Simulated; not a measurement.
K₈MgNb₆O₂₄: single-point calculation (part 1 of 2)

The run: single-point calculation of K₈MgNb₆O₂₄ (defect cell, 39 atoms in the cell). Method and program: DFT, HSE06, PAW, plane waves (unnamed code).

Figures and captions count atoms from 1; the log counts them from 0 in places.

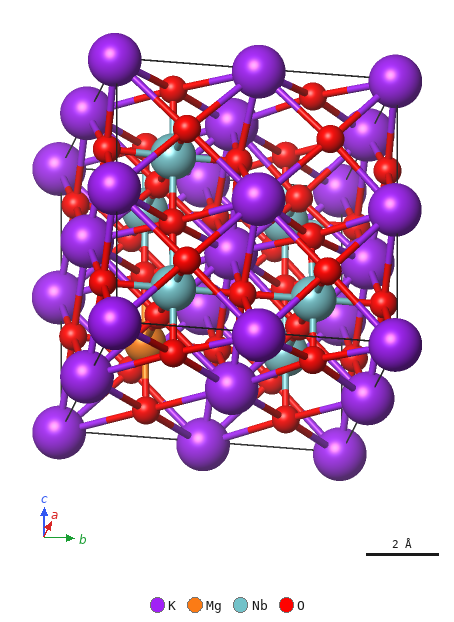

*The structure (ball-and-stick view of the cell of the calculation, seen at an oblique angle).*

Input
```yaml
crystal:
  lattice:
    - [7.972960, 0.000000, 0.000000]
    - [0.000000, 7.972960, 0.000000]
    - [0.000000, 0.000000, 7.972960]
  atoms:
    - { symbol: K, position: [0.993953, 0.994346, 0.994851] }
    - { symbol: K, position: [0.991315, 0.992974, 0.508242] }
    - { symbol: K, position: [0.992639, 0.507674, 0.992563] }
    - { symbol: K, position: [0.991756, 0.507131, 0.508723] }
    - { symbol: K, position: [0.507152, 0.991901, 0.993391] }
    - { symbol: K, position: [0.507674, 0.992328, 0.507700] }
    - { symbol: K, position: [0.506394, 0.507997, 0.992970] }
    - { symbol: K, position: [0.505132, 0.505684, 0.506216] }
    - { symbol: Mg, position: [0.249559, 0.250094, 0.250551] }
    - { symbol: Nb, position: [0.249933, 0.249609, 0.750628] }
    - { symbol: Nb, position: [0.248748, 0.750231, 0.251110] }
    - { symbol: Nb, position: [0.249537, 0.749597, 0.751067] }
    - { symbol: Nb, position: [0.749655, 0.250488, 0.249902] }
    - { symbol: Nb, position: [0.749892, 0.250248, 0.749953] }
    - { symbol: Nb, position: [0.748850, 0.750449, 0.250496] }
    - { symbol: O, position: [0.250610, 0.253091, 0.993582] }
    - { symbol: O, position: [0.246470, 0.248923, 0.507344] }
    - { symbol: O, position: [0.250446, 0.751206, 0.000771] }
    - { symbol: O, position: [0.247944, 0.748194, 0.498345] }
    - { symbol: O, position: [0.751453, 0.251200, 0.002708] }
    - { symbol: O, position: [0.748289, 0.249291, 0.500273] }
    - { symbol: O, position: [0.757843, 0.747318, 0.015221] }
    - { symbol: O, position: [0.751513, 0.741514, 0.485667] }
    - { symbol: O, position: [0.992674, 0.251479, 0.254464] }
    - { symbol: O, position: [0.999854, 0.250774, 0.751181] }
    - { symbol: O, position: [0.001578, 0.751713, 0.251216] }
    - { symbol: O, position: [0.014140, 0.758868, 0.748549] }
    - { symbol: O, position: [0.506484, 0.246578, 0.249132] }
    - { symbol: O, position: [0.497404, 0.249090, 0.749142] }
    - { symbol: O, position: [0.499125, 0.749159, 0.250036] }
    - { symbol: O, position: [0.484606, 0.751764, 0.741519] }
    - { symbol: O, position: [0.253220, 0.993218, 0.251908] }
    - { symbol: O, position: [0.250561, 0.002163, 0.751785] }
    - { symbol: O, position: [0.248363, 0.507035, 0.246792] }
    - { symbol: O, position: [0.248544, 0.499718, 0.749660] }
    - { symbol: O, position: [0.750552, 0.000386, 0.250847] }
    - { symbol: O, position: [0.747871, 0.014992, 0.759601] }
    - { symbol: O, position: [0.747991, 0.497973, 0.249840] }
    - { symbol: O, position: [0.741112, 0.485411, 0.753267] }
  symmetry: { detect: false }
kpoints:
  mp_grid: { grid: [1, 1, 1], shift: [0.25, 0.25, 0.25] }
hamiltonian:
  xc: hse06
scf:
  occupations: { method: fermi_dirac, width: 0.01 }
output:
  forces: true
  eigenvalues: true
  populations: true
  eigenstates: { kpoints: [[0.25, 0.25, 0.25]], e_range: [-6.0, 6.0], localisation: true }
```

Run on 8 threads of AMD EPYC, 14 GiB of memory available, shared host.

Launched with:
```bash
dft run in.yaml --threads 8 --pin off --max-ram 13300MiB --runs-dir r --events-out ev --progress --plain
```

Output
```
Pseudopotentials: kind: paw
Functional definition: HSE06
  parameter a = 0.25
  parameter omega = 0.11/bohr
  exchange = pbe_x - a*pbe_x_sr(omega) + a*exact_x_sr(omega)
  correlation = pbe_c
Crystal: 39 atoms, lattice volume = 506.826 Å³
Basis set: ecut = 420 eV, 9843 PW (Γ), exchange–correlation on 108×108×108 points (8 copies of the dense FFT grid, shifted against one another)
Bands: 191, of which v1, the nominal top of the filled ones, is band 152 counted from 1 (151 counted from 0)
Symmetry: 1 space group operations
k-points: 1
Non-local potential: K, projectors of the file, l = 0: 3, l = 1: 2, l = 2: 2
Non-local potential: Mg, projectors of the file, l = 0: 3, l = 1: 2, l = 2: 1
Non-local potential: Nb, projectors of the file, l = 0: 3, l = 1: 2, l = 2: 2, l = 3: 1
Non-local potential: O, projectors of the file, l = 0: 2, l = 1: 2, l = 2: 1
PAW form: soft (Blöchl's): semilocal exchange-correlation on the pseudo side does not see the compensation charge
PAW frozen core: K, regenerated for the run's functional, and the local potential with it (the file was generated under x = pbe(κ = 0.804, μ = 0.2195149727645171), c = pbe(β = 0.06672455060314922))
PAW frozen core: Mg, regenerated for the run's functional, and the local potential with it (the file was generated under x = pbe(κ = 0.804, μ = 0.2195149727645171), c = pbe(β = 0.06672455060314922))
PAW frozen core: Nb, regenerated for the run's functional, and the local potential with it (the file was generated under x = pbe(κ = 0.804, μ = 0.2195149727645171), c = pbe(β = 0.06672455060314922))
PAW frozen core: O, regenerated for the run's functional, and the local potential with it (the file was generated under x = pbe(κ = 0.804, μ = 0.2195149727645171), c = pbe(β = 0.06672455060314922))
PAW one-centre angular grid: K, 110 points (default); XC on 64 Gauss nodes
PAW one-centre angular grid: Mg, 110 points (default); XC on 96 Gauss nodes
PAW one-centre angular grid: Nb, 590 points (default); XC on 64 Gauss nodes
PAW one-centre angular grid: O, 110 points (default); XC on 96 Gauss nodes
Initial density: superposition of atomic densities (neutral atoms: chi_scale 0, normalization atom), corrected by the library's trained network
Initial wavefunctions: pseudopotential atomic-orbital guess
Functional: x = pbe(κ = 0.804, μ = 0.2195149727645171), c = pbe(β = 0.06672455060314922), warm-up for x = pbe(κ = 0.804, μ = 0.2195149727645171) + 0.25 (exact − pbe) at short range (hse, ω = 0.20786987370883472 Å⁻¹), c = pbe(β = 0.06672455060314922); HSE06 as pw.x's `hse` composes it (authors' and Libxc's form: `xc: wpbeh`)
SCF iter   1: F=—  HF=-55174.047766 eV  |F-HF|=—  |Δ(HF+E_count)|=         —  Δρ=2.49e-2  dr2=1.31e0  ethr=1.77e-3  ⟨swp⟩=20.0  Hψ=926  notcnv=2
preconditioner: auto → none  [insulator: Δε(μ)=0.084 eV  Ē_g=12.569 eV  σ=0.010 eV  W_gap=0.51  n_scr=146 (ndim 8)  ℏωp=25.1 eV  f_vac=0.019  D(μ)=110.22/eV (n_scr^D=2102)]
SCF iter   2: F=—  HF=-55176.906279 eV  |F-HF|=—  |Δ(HF+E_count)|=    2.86e0  Δρ=6.70e-2  dr2=4.94e1  ethr=4.30e-4  ⟨swp⟩=7.0  Hψ=513  notcnv=0  defer=4  recentre
SCF iter   3: F=—  HF=-55174.141955 eV  |F-HF|=—  |Δ(HF+E_count)|=    2.76e0  Δρ=3.23e-2  dr2=1.04e1  ethr=4.30e-4  ⟨swp⟩=7.0  Hψ=507  notcnv=0
SCF iter   4: F=—  HF=-55174.074521 eV  |F-HF|=—  |Δ(HF+E_count)|=   6.74e-2  Δρ=2.58e-2  dr2=5.77e0  ethr=4.30e-4  ⟨swp⟩=4.0  Hψ=391  notcnv=0
SCF iter   5: F=—  HF=-55173.936885 eV  |F-HF|=—  |Δ(HF+E_count)|=   1.38e-1  Δρ=1.66e-2  dr2=1.50e0  ethr=4.30e-4  ⟨swp⟩=2.0  Hψ=382  notcnv=0
SCF iter   6: F=—  HF=-55174.083255 eV  |F-HF|=—  |Δ(HF+E_count)|=   1.46e-1  Δρ=3.05e-2  dr2=9.43e0  ethr=4.30e-4  ⟨swp⟩=3.0  Hψ=386  notcnv=0  recentre
SCF iter   7: F=—  HF=-55173.939923 eV  |F-HF|=—  |Δ(HF+E_count)|=   1.43e-1  Δρ=2.17e-2  dr2=4.55e0  ethr=4.30e-4  ⟨swp⟩=2.0  Hψ=382  notcnv=0
SCF iter   8: F=—  HF=-55173.902833 eV  |F-HF|=—  |Δ(HF+E_count)|=   3.71e-2  Δρ=1.69e-2  dr2=2.70e0  ethr=4.30e-4  ⟨swp⟩=2.0  Hψ=382  notcnv=0
iter 9 solved again at ethr=2.48e-5 eV; its pass at ethr=4.30e-4 eV (dr2=7.55e-2 eV) is discarded
SCF iter   9: F=—  HF=-55173.870630 eV  |F-HF|=—  |Δ(HF+E_count)|=   3.22e-2  Δρ=3.56e-3  dr2=7.53e-2  ethr=2.48e-5  ⟨swp⟩=4.0  Hψ=751  notcnv=0
SCF iter  10: F=—  HF=-55173.872477 eV  |F-HF|=—  |Δ(HF+E_count)|=   1.85e-3  Δρ=5.95e-3  dr2=2.86e-1  ethr=2.48e-5  ⟨swp⟩=11.0  Hψ=378  notcnv=0  recentre
SCF iter  11: F=—  HF=-55173.871073 eV  |F-HF|=—  |Δ(HF+E_count)|=   1.40e-3  Δρ=5.16e-3  dr2=2.46e-1  ethr=2.48e-5  ⟨swp⟩=2.0  Hψ=370  notcnv=0
SCF iter  12: F=—  HF=-55173.882498 eV  |F-HF|=—  |Δ(HF+E_count)|=   1.14e-2  Δρ=1.19e-2  dr2=1.42e0  ethr=2.48e-5  ⟨swp⟩=3.0  Hψ=378  notcnv=0  defer=1  recentre
SCF iter  13: F=—  HF=-55173.868142 eV  |F-HF|=—  |Δ(HF+E_count)|=   1.44e-2  Δρ=1.64e-3  dr2=8.08e-3  ethr=2.48e-5  ⟨swp⟩=2.0  Hψ=372  notcnv=0
SCF iter  14: F=—  HF=-55173.867624 eV  |F-HF|=—  |Δ(HF+E_count)|=   5.18e-4  Δρ=9.20e-4  dr2=4.58e-3  ethr=2.66e-6  ⟨swp⟩=4.0  Hψ=374  notcnv=0  defer=8
SCF iter  15: F=—  HF=-55173.867568 eV  |F-HF|=—  |Δ(HF+E_count)|=   5.58e-5  Δρ=5.23e-4  dr2=1.51e-3  ethr=1.51e-6  ⟨swp⟩=11.0  Hψ=380  notcnv=0
SCF iter  16: F=—  HF=-55173.867526 eV  |F-HF|=—  |Δ(HF+E_count)|=   4.28e-5  Δρ=4.90e-4  dr2=1.43e-3  ethr=4.96e-7  ⟨swp⟩=2.0  Hψ=347  notcnv=0
SCF iter  17: F=—  HF=-55173.867504 eV  |F-HF|=—  |Δ(HF+E_count)|=   2.17e-5  Δρ=3.10e-4  dr2=3.29e-4  ethr=4.70e-7  ⟨swp⟩=2.0  Hψ=347  notcnv=0
SCF iter  18: F=—  HF=-55173.867496 eV  |F-HF|=—  |Δ(HF+E_count)|=   8.39e-6  Δρ=2.27e-4  dr2=1.47e-4  ethr=1.08e-7  ⟨swp⟩=2.0  Hψ=347  notcnv=0
SCF iter  19: F=—  HF=-55173.867498 eV  |F-HF|=—  |Δ(HF+E_count)|=   2.32e-6  Δρ=2.32e-4  dr2=2.21e-4  ethr=4.83e-8  ⟨swp⟩=2.0  Hψ=347  notcnv=0
Initial density: handed on by an earlier stage of this run
Initial wavefunctions: those handed on with the density
Functional: x = pbe(κ = 0.804, μ = 0.2195149727645171) + 0.25 (exact − pbe) at short range (hse, ω = 0.20786987370883472 Å⁻¹), c = pbe(β = 0.06672455060314922); HSE06 as pw.x's `hse` composes it (authors' and Libxc's form: `xc: wpbeh`)
Exchange kernel: α = 0.2500, screened, ω = 0.2079 Å⁻¹, Wigner–Seitz truncation, v(0) = 776.4164 eV·Å³, q-mesh 1×1×1, nearest image of the exchange supercell L = 7.97 Å, pair-density grid 40×40×40, without the augmentation charges, whose exchange is taken in its separable form (sized by the pseudopotential files, 54×54×54 at the most)
Frozen-core exchange: fock
preconditioner: auto → none  [insulator: Δε(μ)=0.039 eV  Ē_g=14.924 eV  σ=0.010 eV  W_gap=0.75  n_scr=146 (ndim 8)  ℏωp=25.1 eV  f_vac=0.019  D(μ)=43.18/eV (n_scr^D=484)]
hybrid outer 1: dexx = +2.727e-1 eV, tail = 1.56e0 eV
preconditioner: auto → none  [insulator: Δε(μ)=0.187 eV  Ē_g=14.734 eV  σ=0.010 eV  W_gap=1.00  n_scr=146 (ndim 8)  ℏωp=25.1 eV  f_vac=0.020  D(μ)=0.04/eV (n_scr^D=0)]
hybrid outer 2: dexx = +1.204e-1 eV, tail = 9.82e-1 eV, Δε = 1.77e-1 eV (about 4.94e-1 eV left of the loop's levels), ΔF = 1.16e-1 eV/Å (tail 1.30e0)
preconditioner: auto → none  [insulator: Δε(μ)=0.340 eV  Ē_g=14.721 eV  σ=0.010 eV  W_gap=1.00  n_scr=146 (ndim 8)  ℏωp=25.1 eV  f_vac=0.020  D(μ)=0.00/eV (n_scr^D=0)]
hybrid outer 3: dexx = +4.099e-2 eV, tail = 1.07e-1 eV, Δε = 8.50e-2 eV (about 6.59e-2 eV left of the loop's levels), ΔF = 8.22e-2 eV/Å (tail 2.56e-1)
preconditioner: auto → none  [insulator: Δε(μ)=0.378 eV  Ē_g=14.720 eV  σ=0.010 eV  W_gap=1.00  n_scr=146 (ndim 8)  ℏωp=25.1 eV  f_vac=0.020  D(μ)=0.00/eV (n_scr^D=0)]
hybrid outer 4: dexx = +1.613e-2 eV, tail = 2.56e-2 eV, Δε = 9.15e-2 eV (about 1.10e-1 eV left of the loop's levels), ΔF = 4.92e-2 eV/Å (tail 2.62e-1)
preconditioner: auto → none  [insulator: Δε(μ)=0.445 eV  Ē_g=14.720 eV  σ=0.010 eV  W_gap=1.00  n_scr=146 (ndim 8)  ℏωp=25.1 eV  f_vac=0.020  D(μ)=0.00/eV (n_scr^D=0)]
Mixer restart at iter 8: flushing history
Mixer restart at iter 32: flushing history
hybrid outer 5: dexx = +4.785e-3 eV, tail = 3.57e-4 eV, Δε = 1.02e-2 eV (about 5.22e-3 eV left of the loop's levels), ΔF = 2.80e-2 eV/Å (tail 1.43e-2)
preconditioner: auto → none  [insulator: Δε(μ)=0.465 eV  Ē_g=14.721 eV  σ=0.010 eV  W_gap=1.00  n_scr=146 (ndim 8)  ℏωp=25.1 eV  f_vac=0.020  D(μ)=0.00/eV (n_scr^D=0)]
SCF iter   2: F=—  HF=-55182.716493 eV  |F-HF|=—  |Δ(HF+E_count)|=  6.18e-10  Δρ=1.63e-6  dr2=1.17e-8  ethr=5.75e-12 (applied; sched 2.80e-12)  ⟨swp⟩=3.0  Hψ=370  notcnv=0
SCF iter   3: F=—  HF=-55182.716493 eV  |F-HF|=—  |Δ(HF+E_count)|=   8.50e-9  Δρ=3.64e-6  dr2=1.25e-7  ethr=6.05e-12 (applied; sched 2.79e-12)  ⟨swp⟩=3.0  Hψ=389  notcnv=0  recentre
SCF iter   4: F=—  HF=-55182.716493 eV  |F-HF|=—  |Δ(HF+E_count)|=   8.83e-9  Δρ=8.44e-7  dr2=8.21e-9  ethr=5.78e-12 (applied; sched 2.79e-12)  ⟨swp⟩=3.0  Hψ=372  notcnv=0
SCF iter   5: F=—  HF=-55182.716493 eV  |F-HF|=—  |Δ(HF+E_count)|=  4.00e-10  Δρ=2.47e-7  dr2=3.14e-9  ethr=5.33e-12 (applied; sched 1.56e-12)  ⟨swp⟩=2.0  Hψ=343  notcnv=0
SCF iter   6: F=—  HF=-55182.716493 eV  |F-HF|=—  |Δ(HF+E_count)|=   1.35e-8  Δρ=8.83e-7  dr2=2.84e-9  ethr=5.61e-12 (applied; sched 1.00e-12)  ⟨swp⟩=3.0  Hψ=361  notcnv=0
SCF iter   7: F=—  HF=-55182.716493 eV  |F-HF|=—  |Δ(HF+E_count)|=  1.89e-10  Δρ=4.83e-7  dr2=1.63e-9  ethr=5.33e-12 (applied; sched 1.00e-12)  ⟨swp⟩=2.0  Hψ=343  notcnv=0
SCF iter   8: F=—  HF=-55182.716493 eV  |F-HF|=—  |Δ(HF+E_count)|=  5.82e-11  Δρ=3.80e-7  dr2=2.06e-9  ethr=5.33e-12 (applied; sched 1.00e-12)  ⟨swp⟩=2.0  Hψ=343  notcnv=0
```

Timing: the HSE06 single point behind this (39 atoms in its input) needed 80 s on 8 threads of AMD EPYC 9R45. The machine was shared, and the unnamed code was a development build.
